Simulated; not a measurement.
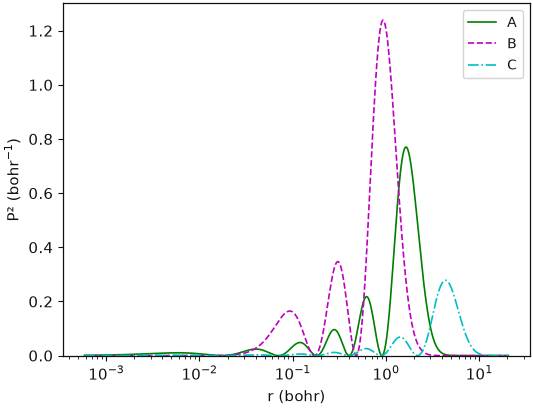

The radon ion Rn⁺; electrons: [Xe] 4f14 5d9.75 6s2 6p5 7s0.25 (5d: 5 up, 4.75 down, 6p: 3 up, 2 down, 7s: 0.25 up, 0 down). The calculation used the in-house radial solver at this level: scalar-relativistic Kohn-Sham, MS2 meta-GGA, spin-polarised, spherical densities, finite nucleus.

The plot shows the radial probability densities P² of 7s up, 5d up and 6s up.

Question: Which curve belongs to which orbital?

Answer: A is 6s up; B is 5d up; C is 7s up. 5d up: outer maximum at 0.931 bohr, ⟨r⟩ = 1.07 bohr, 2 nodes, eigenvalue −58.3 eV; 6s up: outer maximum at 1.64 bohr, ⟨r⟩ = 1.84 bohr, 5 nodes, eigenvalue −32.7 eV; 7s up: outer maximum at 4.35 bohr, ⟨r⟩ = 4.92 bohr, 6 nodes, eigenvalue −6.03 eV.

The run behind this took 0.36 s of wall time on one thread of Arm Neoverse N1. The host was shared with other jobs, which can slow a run.
